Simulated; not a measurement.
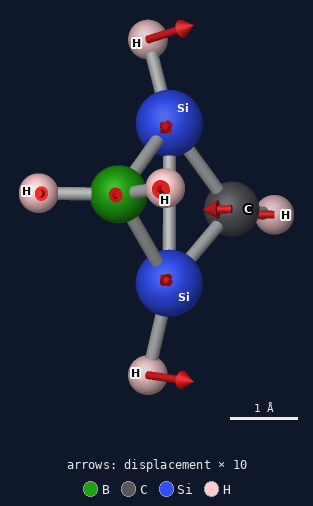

A relaxation of CH₅BSi₂. The starting structure is drawn; red arrows show the displacements, 10 times their true length. The two geometries are superimposed by the best rigid fit.

Style: ball-and-stick. Shown from a free direction.



Computed with RKS PBE0-D4/def2-TZVP. Settings: force threshold 0.005 eV/Å; at most 200 steps.

Question: Atoms of which element are displaced furthest, and by how much?

Answer: Hydrogen: up to 0.095 Å, against 0.046 Å for carbon.

Question: Describe the change and its energy.

Answer: The largest moves after the best rigid fit, 0.095 Å, are those of H atoms. Largest moves by element: H 0.095 Å, C 0.046 Å, B 0.026 Å, Si 0.023 Å. Near-neighbour distances that change, for instance: Si–Si 2.426 → 2.398 Å, C–Si 1.796 → 1.769 Å, B–H 1.222 → 1.201 Å, H–Si 1.517 → 1.498 Å. Bond angles that change, for instance: Si–Si–H 151.6° → 155.6°. The energy falls by 0.049 eV in 6 geometry steps. The largest force component goes from 0.54 to 0.0028 eV/Å.

The PBE0-D4/def2-TZVP run behind this (9 atoms in its input) needed 81 s (wall time) on 2 threads of AMD EPYC 7571. The command was `dft run in.yaml --threads 2 --pin off --events-out ev --progress --plain --max-ram 4352MiB`. The host was shared, and the program was a development build.
